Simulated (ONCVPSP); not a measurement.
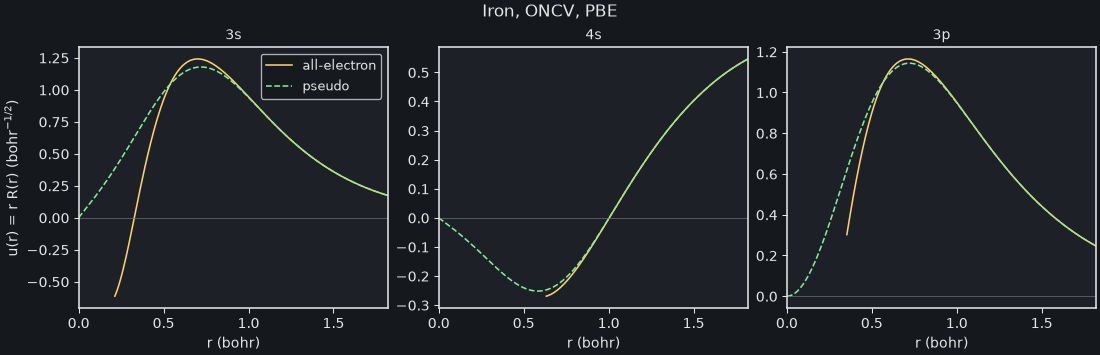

Fig. 1: Pseudo-waves (dashed) against the all-electron radial functions (solid). The innermost oscillations of some all-electron curves aren't drawn. Reference configuration 3s2 3p6 3d6 4s2.

- Matching radii: 3s at 1.15 bohr; 4s at 1.15 bohr; 3p at 1.40 bohr. The curves merge smoothly, so the plot gives these only roughly.
- Nodes of the pseudo-waves: 3s has no node; 4s has a node at about 1.0 bohr; 3p has no node. A node in 4s is expected, since a lower shell of the same l is also in the valence and the two must stay orthogonal.
- Cutoffs needed: 76 Ha (loose) and 86 Ha (tight), as the cutoffs at which the residual kinetic energy of the hardest occupied pseudo-wave falls to 1 and 0.1 mHa per electron. The potential isn't sound: its ghost test gives GHOST(-) flagged for s at -1294.4 eV; no localised positive-energy state flagged.

Fe: pseudopotential generation

Iron (Fe, Z = 26), core [Ne], reference valence 3s2 3p6 3d6 4s2, valence charge 16. Computed at this level: ONCV potential, PBE, scalar-relativistic, made with ONCVPSP 4.0.1.

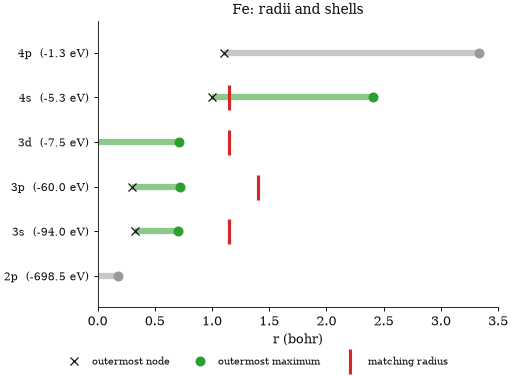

Fig. 2: Outer shells of the all-electron reference atom: each bar runs from the outermost node (or the nucleus) to the outermost maximum of u(r); the tick is the radius chosen for the pseudo-wave. Shells without a tick have no pseudo-wave of their own. Levels, nodes and maxima are from ld1.x, scalar-relativistic.

- Radii against the shells: 3s: 1.15 bohr, outside the maximum; 3p: 1.40 bohr, outside the maximum; 3d: 1.15 bohr, outside the maximum; 4s: 1.15 bohr, between node and maximum.

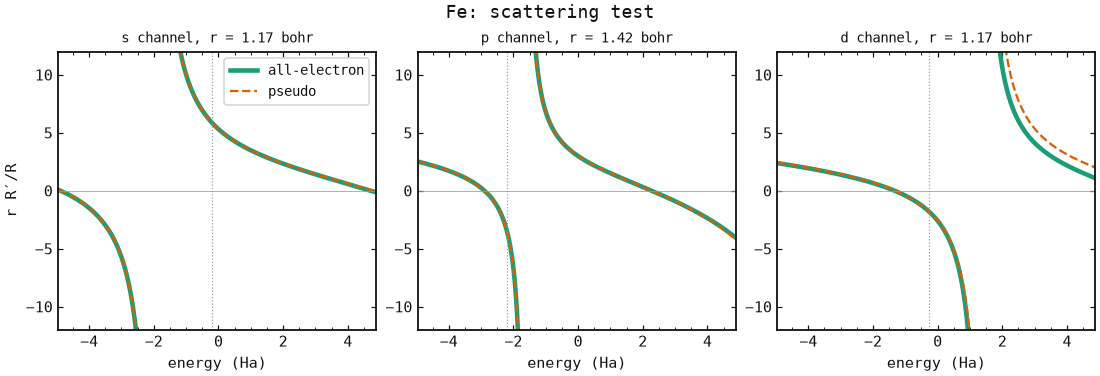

Fig. 3: Logarithmic derivatives r R′/R at the test radius against energy, all-electron atom (solid) and pseudo-atom (dashed). Here R(r) is the radial function. The dotted line marks the reference energy of the channel. Not drawn: f: not judged.

- Ghost states: the plot shows none: pseudo and all-electron curves have the same branches in all channels drawn. The separate test gives: GHOST(-) flagged for s at -1294.4 eV; no localised positive-energy state flagged. The bound ghosts lie below the range of the plot.
- Poles, where the radial function vanishes at the test radius: s: all-electron at -2.0 Ha, pseudo at -2.0 Ha; p: all-electron at -1.6 Ha, pseudo at -1.6 Ha; d: all-electron at 1.4 Ha, pseudo at 1.5 Ha.

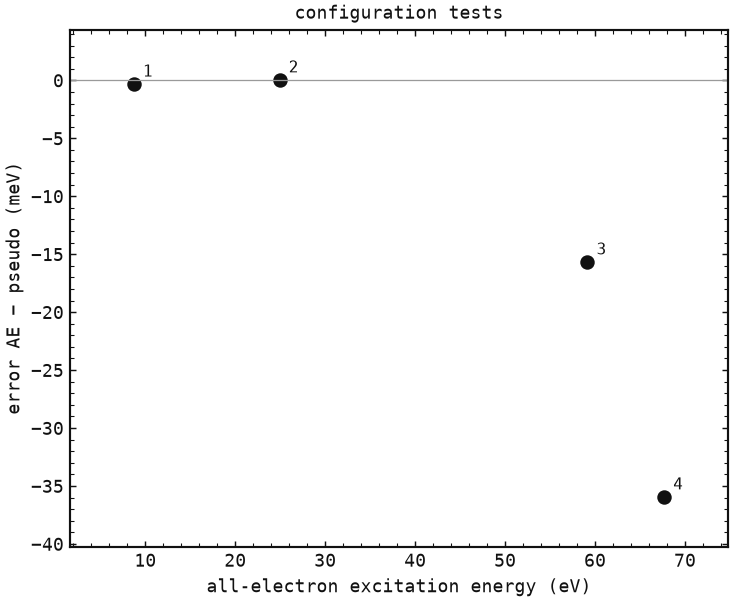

Fig. 4: Errors, all-electron minus pseudo, of the energies of valence configurations relative to the unpolarised reference 3s2 3p6 3d6 4s2. Points: 1 = 3s2 3p6 3d6 4s1; 2 = 3s2 3p6 3d6 4s0; 3 = 3s2 3p6 3d5 4s0; 4 = 3s2 3p5 3d6 4s2.

- Worst configuration: 3s2 3p5 3d6 4s2 (charge +1): the error is -36 meV on an all-electron energy of +67.68 eV relative to the reference, or 0.053 %.
- Configurations within 10 meV and within 50 meV: 2 and 4 of 4.
- Errors in meV: 3s2 3p6 3d6 4s1: -0.3; 3s2 3p6 3d6 4s0: +0.1; 3s2 3p6 3d5 4s0: -16; 3s2 3p5 3d6 4s2: -36.

These pictures come from the run below.

The input:
```
# ATOM AND REFERENCE CONFIGURATION
# atsym  z   nc   nv     iexc    psfile
  Fe 26.00    3    4        4      upf
#
#   n    l    f
    1    0    2.00
    2    0    2.00
    2    1    6.00
    3    0    2.00
    3    1    6.00
    3    2    6.00
    4    0    2.00
#
# PSEUDOPOTENTIAL AND OPTIMIZATION
# lmax
    2
#
#   l,   rc,      ep,       ncon, nbas, qcut
    0    1.15    0.00    3    7   10.50
    1    1.40    0.00    4    7   10.80
    2    1.15    0.00    4    9   14.60
#
# LOCAL POTENTIAL
# lloc, lpopt,  rc(5),   dvloc0
    2    5    1.15    0.00
#
# VANDERBILT-KLEINMAN-BYLANDER PROJECTORs
# l, nproj, debl
    0    2    2.70
    1    2    2.80
    2    0    3.40
#
# MODEL CORE CHARGE
# icmod, fcfact, rcfact
    3    1.50    1.50
#
# LOG DERIVATIVE ANALYSIS
# epsh1, epsh2, depsh
   -5.00    5.00    0.04
#
# OUTPUT GRID
# rlmax, drl
    6.00    0.01
#
# TEST CONFIGURATIONS
# ncnf
    4
# nvcnf
#   n    l    f
    4
    3    0    2.00
    3    1    6.00
    3    2    6.00
    4    0    1.00
#
    4
    3    0    2.00
    3    1    6.00
    3    2    6.00
    4    0    0.00
#
    4
    3    0    2.00
    3    1    6.00
    3    2    5.00
    4    0    0.00
#
    4
    3    0    2.00
    3    1    5.00
    3    2    6.00
    4    0    2.00
#
```

Launched with:
```bash
oncvpsp.x < Fe.dat > Fe.out
```

Log (extracts):
```
ONCVPSP  (Optimized Norm-Conservinng Vanderbilt PSeudopotential)
scalar-relativistic version 4.0.1

#   n    l    f        energy (Ha)
    1    0    2.00    -2.5720573E+02
    2    0    2.00    -3.0124388E+01
    2    1    6.00    -2.5667700E+01
    3    0    2.00    -3.4550910E+00
    3    1    6.00    -2.2065344E+00
    3    2    6.00    -2.7580115E-01
    4    0    2.00    -1.9448241E-01

Reference configufation results
  iterations    29
  all-electron total energy (Ha)   -1.27244976D+03

Begin loop to  construct optimized pseudo wave functions
and semi-local pseudopoentials for all angular momenta

Calculating optimized projector #   1

 for l=   0

    Fraction of norm inside rc  0.870579
    Optimizing pswf for qcut=  10.50 a_B^-1,  ecut=  55.15 Ha
    Residual kinetic energy error=  2.84D-06 Ha

    Energy error per electron        Cutoff
         Ha          eV             Ha
         0.01000     0.27211       30.01
         0.00100     0.02721       39.04
         0.00010     0.00272       45.93
         0.00001     0.00027       51.72

Calculating optimized projector #   2

 for l=   0

    Fraction of norm inside rc  0.029747
    Optimizing pswf for qcut=  10.50 a_B^-1,  ecut=  55.15 Ha
    Residual kinetic energy error=  7.02D-07 Ha

    Energy error per electron        Cutoff
         Ha          eV             Ha
         0.01000     0.27211       18.38
         0.00100     0.02721       32.38
         0.00010     0.00272       41.32
         0.00001     0.00027       48.39

   Wellstate for l =  1  n =  5
     eigenvalue =   0.5935
     asymptotic potential =   1.0935
     half-point radius =  5.7211

Calculating optimized projector #   1

 for l=   1

    Fraction of norm inside rc  0.925179
    Optimizing pswf for qcut=  10.80 a_B^-1,  ecut=  58.31 Ha
    Residual kinetic energy error=  4.31D-08 Ha

    Energy error per electron        Cutoff
         Ha          eV             Ha
         0.01000     0.27211       26.71
         0.00100     0.02721       34.68
         0.00010     0.00272       41.40
         0.00001     0.00027       47.32

Calculating optimized projector #   2

 for l=   1

    Fraction of norm inside rc  0.034320
    Optimizing pswf for qcut=  10.80 a_B^-1,  ecut=  58.31 Ha
    Residual kinetic energy error=  4.13D-09 Ha

    Energy error per electron        Cutoff
         Ha          eV             Ha
         0.01000     0.27211       18.24
         0.00100     0.02721       26.83
         0.00010     0.00272       34.69
         0.00001     0.00027       41.28

Calculating optimized projector #   1

 for l=   2

    Fraction of norm inside rc  0.615201
    Optimizing pswf for qcut=  14.61 a_B^-1,  ecut= 106.72 Ha
    Residual kinetic energy error=  4.46D-07 Ha

    Energy error per electron        Cutoff
         Ha          eV             Ha
         0.01000     0.27211       62.09
         0.00100     0.02721       75.80
         0.00010     0.00272       86.28
         0.00001     0.00027       95.00

Construct Vanderbilt / Kleinmman-Bylander projectors

B matrix Hermiticity error, ll=   0
   1   2    3.1132E-04

  Orthonormal projector coefficients -5.0960E+01  1.4038E+01

B matrix Hermiticity error, ll=   1
   1   2   -2.1376E-04

  Orthonormal projector coefficients  9.9717E+00 -5.5458E+00

Model core correction analysis
  based on d2Exc/dn_idn_j

d2excae - all-electron derivatives

   -4.312944D-02   -3.986181D-02   -2.833845D-02   -1.981952D-03
   -3.986207D-02   -3.808009D-02   -2.799265D-02   -2.367431D-03
   -2.833893D-02   -2.799293D-02   -2.554679D-02   -7.157213D-03
   -1.981758D-03   -2.367053D-03   -7.155495D-03   -3.123104D-02

d2excps - pseudofunction derivatives with no core correction

   -4.483765D-02   -4.110145D-02   -3.112203D-02   -2.177308D-03
   -4.110186D-02   -3.918815D-02   -3.084387D-02   -2.474124D-03
   -3.112258D-02   -3.084410D-02   -2.729056D-02   -7.287559D-03
   -2.176960D-03   -2.473747D-03   -7.285846D-03   -3.124524D-02

rms 2nd derivative error    1.623061E-03

rmatch, rhocmatch    0.4095   45.4968

Teter function model core charge with specified parameters

d2excps - pseudofunction derivatives with core correction

   -4.090977D-02   -3.885148D-02   -2.995007D-02   -1.899274D-03
   -3.885156D-02   -3.749694D-02   -2.975601D-02   -2.316343D-03
   -2.995034D-02   -2.975622D-02   -2.645587D-02   -7.208027D-03
   -1.899059D-03   -2.315957D-03   -7.206312D-03   -3.122606D-02

rms 2nd derivative error    1.106006E-03

Pseudoatom total energy -123.548982

Diagnostic tests using Vanderbilt-Kleinman-Bylander pseudopotentials
  1 or more projectors used as specified by nproj input data

   l    rcore       rmatch      e in        delta e   norm test  slope test

   0   1.1526122   1.1876080  -3.4550910   0.0000123   1.0001364   1.0001464
   0   1.1526122   1.1876080  -0.1944824   0.0000071   1.0000742   1.0000645

   1   1.4041599   1.4467932  -2.2065344  -0.0000106   1.0002194   1.0002208
   1   1.4041599   1.4467932   0.5934656   0.0000126   1.0001347   1.0001347

   2   1.1526122   1.1876080  -0.2758012  -0.0000010   1.0000011   1.0000069

 Testing for bound ghosts
   n   l    E NL Schr. Eq   E Basis Diag.   E Cutoff

       0                      -47.567158    142.42  WARNING - GHOST(-)
   1   0       -3.455079       -3.455068    142.42
   2   0       -0.194475        0.088847    142.42

   2   1       -2.206545       -2.206528    113.50

 Testing for highly-localized positive-energy ghosts
       l    <radius>/rc     E Basis Diag.   E Cutoff

Test configuration 0

   n   l     f        eae           eps        diff
   1   0  2.0000 -257.20572988
   2   0  2.0000  -30.12438750
   2   1  6.0000  -25.66770032
   3   0  2.0000   -3.45509099   -3.45507870    1.23D-05
   3   1  6.0000   -2.20653441   -2.20654506   -1.06D-05
   3   2  6.0000   -0.27580115   -0.27580215   -9.99D-07
   4   0  2.0000   -0.19448241   -0.19447532    7.10D-06

    Total energies and differences
      AE_ref= -1.27244976D+03  AE_tst= -1.27244976D+03  dif=  0.00D+00
      PS_ref= -1.23548982D+02  PS_tst= -1.23548982D+02  dif=  9.38D-13
      PSP excitation error= -9.38D-13

Test configuration 1

   n   l     f        eae           eps        diff
   1   0  2.0000 -257.52143923
   2   0  2.0000  -30.43309633
   2   1  6.0000  -25.97699549
   3   0  2.0000   -3.76841372   -3.76830658    1.07D-04
   3   1  6.0000   -2.52035344   -2.52023106    1.22D-04
   3   2  6.0000   -0.58637748   -0.58646052   -8.30D-05
   4   0  1.0000   -0.45307640   -0.45303643    4.00D-05

    Total energies and differences
      AE_ref= -1.27244976D+03  AE_tst= -1.27212896D+03  dif=  3.21D-01
      PS_ref= -1.23548982D+02  PS_tst= -1.23228172D+02  dif=  3.21D-01
      PSP excitation error= -1.08D-05

Test configuration 2

   n   l     f        eae           eps        diff
   1   0  2.0000 -257.89188151
   2   0  2.0000  -30.79313517
   2   1  6.0000  -26.33789794
   3   0  2.0000   -4.13325749   -4.13315310    1.04D-04
   3   1  6.0000   -2.88533696   -2.88512795    2.09D-04
   3   2  6.0000   -0.94508788   -0.94535163   -2.64D-04

    Total energies and differences
      AE_ref= -1.27244976D+03  AE_tst= -1.27153351D+03  dif=  9.16D-01
      PS_ref= -1.23548982D+02  PS_tst= -1.22632735D+02  dif=  9.16D-01
      PSP excitation error=  2.50D-06

Test configuration 3

   n   l     f        eae           eps        diff
   1   0  2.0000 -258.60395753
   2   0  2.0000  -31.52836909
   2   1  6.0000  -27.07108001
   3   0  2.0000   -4.82036848   -4.82298092   -2.61D-03
   3   1  6.0000   -3.56325652   -3.56530499   -2.05D-03
   3   2  5.0000   -1.58812892   -1.58877300   -6.44D-04

    Total energies and differences
      AE_ref= -1.27244976D+03  AE_tst= -1.27027584D+03  dif=  2.17D+00
      PS_ref= -1.23548982D+02  PS_tst= -1.21374486D+02  dif=  2.17D+00
      PSP excitation error= -5.75D-04

Test configuration 4

   n   l     f        eae           eps        diff
   1   0  2.0000 -257.95997009
   2   0  2.0000  -30.78581040
   2   1  6.0000  -26.33937269
   3   0  2.0000   -4.04772924   -4.05101789   -3.29D-03
   3   1  5.0000   -2.79122573   -2.79271982   -1.49D-03
   3   2  6.0000   -0.82151094   -0.82361318   -2.10D-03
   4   0  2.0000   -0.52060822   -0.52060696    1.26D-06

    Total energies and differences
      AE_ref= -1.27244976D+03  AE_tst= -1.26996261D+03  dif=  2.49D+00
      PS_ref= -1.23548982D+02  PS_tst= -1.21060512D+02  dif=  2.49D+00
      PSP excitation error= -1.32D-03
```

Summary:

- outcome: generated, with a ghost state
- cutoffs needed: 76 Ha and 86 Ha (the cutoffs at which the residual kinetic energy of the hardest occupied pseudo-wave falls to 1 and 0.1 mHa per electron)
- ghost test: GHOST(-) flagged for s at -1294.4 eV; no localised positive-energy state flagged
- largest excitation error: -36 meV (all-electron minus pseudo) for 3s2 3p5 3d6 4s2, out of 4 test configurations
- rms error of d²Exc/dni dnj: 1.62 mHa without and 1.11 mHa with the model core
- range over which the phases arctan(r R′/R) at the test radius agree within 0.05 rad (a looser test near the poles than one of phase shifts): s: up to about 4.2 Ha; p: over the whole range computed; d: up to about 2.9 Ha; f: not judged, local potential alone
- hardware: 1 CPU thread, shared host
- wall time: 3.6 s

Notes:

The potential has a bound ghost state, so it can't be used as it stands.
